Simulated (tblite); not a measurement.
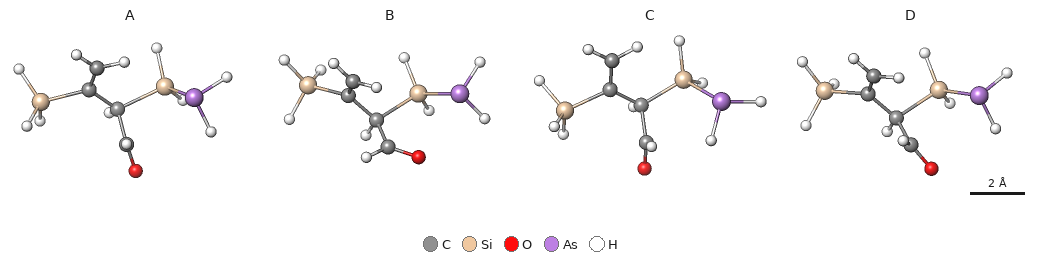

4 geometries from one relaxation of C4H11AsOSi2, in shuffled order. A ball-and-stick model, seen at a tilt.

The calculation used GFN2-xTB geometry optimisation, gas phase (tblite 0.8.0). 

Order the frames from highest to lowest energy.

C, A, D, B. They are steps 0, 108, 162, 261, at +1.405 eV, +0.152 eV, +0.066 eV relative to the last. After 261 geometry steps the energy has fallen by 1.405 eV. The atom that moves furthest after the best rigid fit is an H atom (2.60 Å). By element the largest moves are H 2.60 Å, O 2.29 Å, Si 1.18 Å, C 1.02 Å, As 0.38 Å. Near-neighbour distances that change, for instance: As–O 4.308 → 2.810 Å, C–Si 1.843 → 1.938 Å, As–H 1.563 → 1.490 Å, As–H 1.550 → 1.510 Å. Bond angles that change, for instance: H–As–H 108.3° → 89.4°, Si–As–H 112.0° → 93.2°, Si–As–H 110.6° → 92.3°. Among other motions, groups turn about C–C by about 95°, C–C by about 70°, C–Si by about 45°.

Time and hardware: the GFN2-xTB geometry optimisation behind this (19 atoms in its input) took 9 s of wall time on one thread of Intel Xeon at 2.5 GHz, with a peak memory of 0.18 GiB. The host was shared with other jobs.
